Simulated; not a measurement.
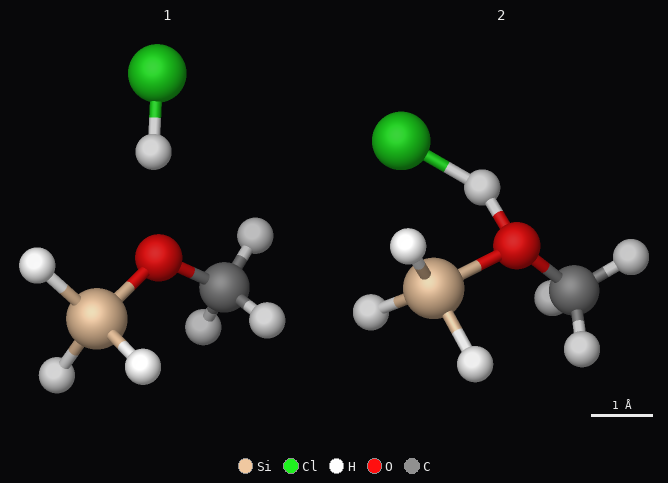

Two geometries of CH7ClOSi (started from a transition state, displaced along its imaginary mode), drawn at one scale. One is the start of a relaxation, the other its converged end. Style: ball-and-stick. Shown at a tilt.

These are results of RKS PBE0-D4/def2-TZVP, not measurements. Set-up: force threshold 0.005 eV/Å; at most 200 steps.

Which geometry has the lower energy?

Structure 1 is the relaxed one. The energy falls by 63.2 kJ/mol in 29 accepted moves (31 points after the start). Largest force component: 0.88 eV/Å at the start, 0.0011 eV/Å at the end. The line search rejected the trial steps at points 7, 24 of the run, counted from 0. The forces were under the threshold at step 25 (counted from 0), but the run went on from there. The largest move after the best rigid fit is that of the Cl atom, 1.86 Å. Largest moves by element: Cl 1.86 Å, H 1.09 Å, Si 0.51 Å, O 0.45 Å, C 0.28 Å. Near-neighbour distances that change, for instance: Cl–Si 2.724 → 4.308 Å, H–Si 2.170 → 3.052 Å, H–O 1.196 → 1.759 Å, Cl–H 1.547 → 1.306 Å. Bonds break, among them: H–O (1.20 → 1.76 Å). Among the angles between lasting bonds that change: H–Si–O 95.4° → 109.9°, H–Si–H 118.6° → 111.3°, H–Si–O 112.6° → 105.7°. Among other motions, groups turn about C–O by about 20°, O–Si by about 20°.

Run time: a run of the PBE0-D4/def2-TZVP calculation behind this (11 atoms in its input) took 76 s of wall time on 4 threads of Arm Neoverse V2. The command was `dft run in.yaml --threads 4 --pin off --events-out ev --progress --plain --max-ram 9574MiB`. The host was shared, and the program was a development build.
